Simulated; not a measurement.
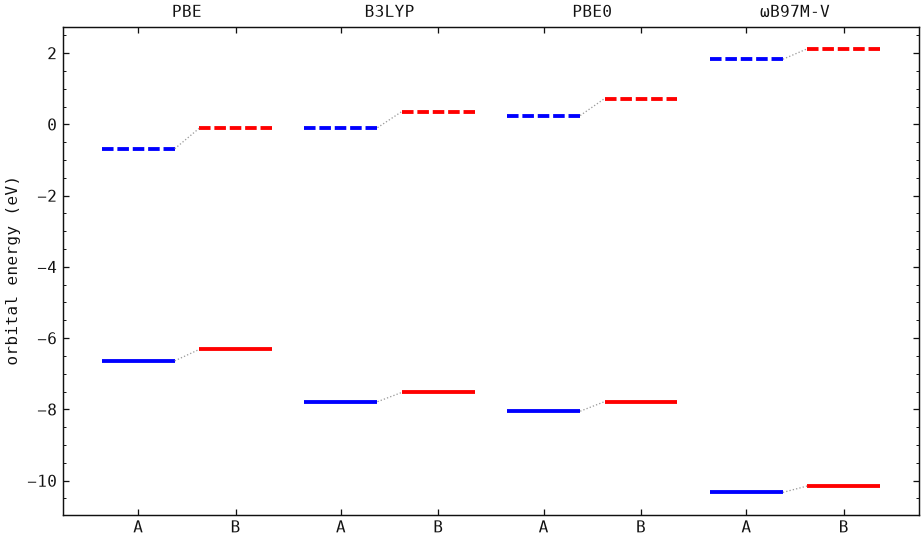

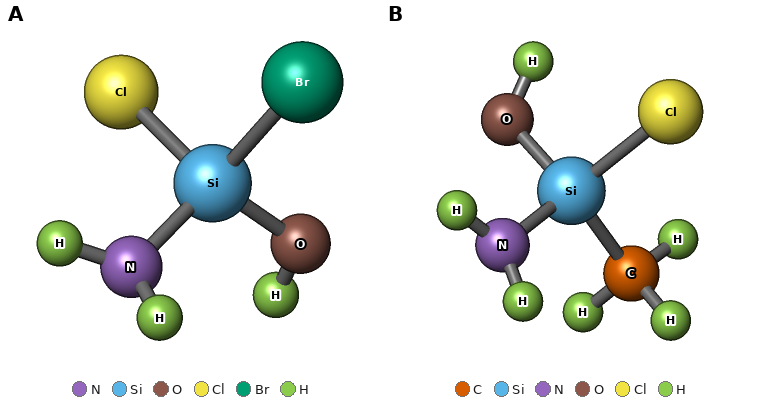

One change: A, SiNH₃OBrCl (SMILES N[Si@@](O)(Cl)Br), becomes B, CH₆ClNOSi (SMILES C[Si@](N)(O)Cl). Br on Si is replaced by CH₃. HOMO (solid) and LUMO (dashed) computed in def2-TZVPP at PBE0-D4/def2-TZVP geometries, both minima by their frequencies, gas phase. Empty levels above zero depend strongly on the basis.

> What does the change do to HOMO and LUMO?

PBE: the HOMO rises by 0.32 eV, the LUMO rises by 0.57 eV, and the separation goes from 5.95 to 6.21 eV. B3LYP: the HOMO rises by 0.26 eV, the LUMO rises by 0.45 eV, and the separation goes from 7.69 to 7.88 eV. PBE0: the HOMO rises by 0.27 eV, the LUMO rises by 0.48 eV, and the separation goes from 8.30 to 8.51 eV. ωB97M-V: the HOMO rises by 0.18 eV, the LUMO rises by 0.29 eV, and the separation goes from 12.16 to 12.27 eV.

> Do the functionals agree on the effect?

They agree on the direction for both levels; the HOMO shift lies between 0.18 and 0.32 eV and the LUMO shift between 0.29 and 0.57 eV, while the separations themselves differ by up to 6.2 eV between functionals.
